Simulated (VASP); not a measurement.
# Bands of SnS₂ along high-symmetry lines

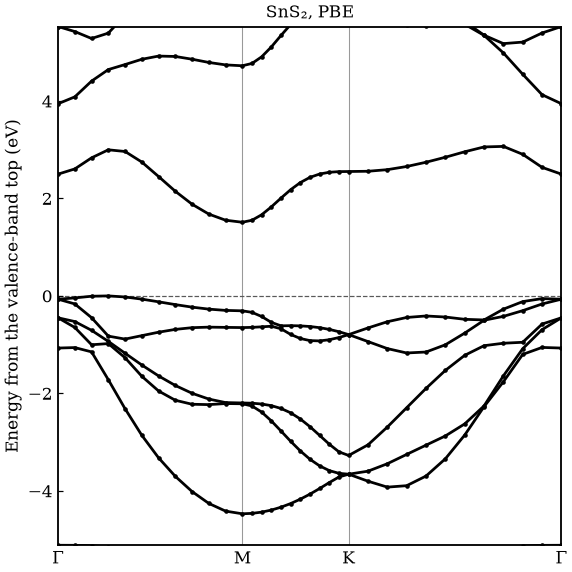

A single layer of SnS₂ with a hexagonal cell, 3.0 Å from its lowest to its highest nuclei, a = 3.623 Å in the plane. The plot shows bands calculated in VASP with the PBE functional (a plane-wave cutoff of 300 eV and 9 × 9 × 1 k-points). Dots are the computed points. Zero is the top of the valence band.

On the lines shown, the highest filled state is between Γ and M (about 27 % of the way from Γ), the lowest empty one at M. The gap between them is 1.51 eV and indirect; the smallest vertical gap is 1.82 eV, at M. The top valence bands (5 of them) reach down to −4.5 eV. PBE as a rule gives too small a gap, so the measured one is probably larger. Spin–orbit coupling is left out.

| point | highest filled (eV) | lowest empty (eV) | difference (eV) |
| --- | --- | --- | --- |
| Γ | −0.07 | 2.50 | 2.57 |
| M | −0.31 | 1.51 | 1.82 |
| K | −0.79 | 2.55 | 3.35 |

Run time: 39 s on 8 MPI ranks of AMD EPYC 7R43 (Zen 3), shared host (VASP, SCF and bands, PBE, SnS2, 3 atoms, k-mesh 9×9×1, cutoff 300 eV).
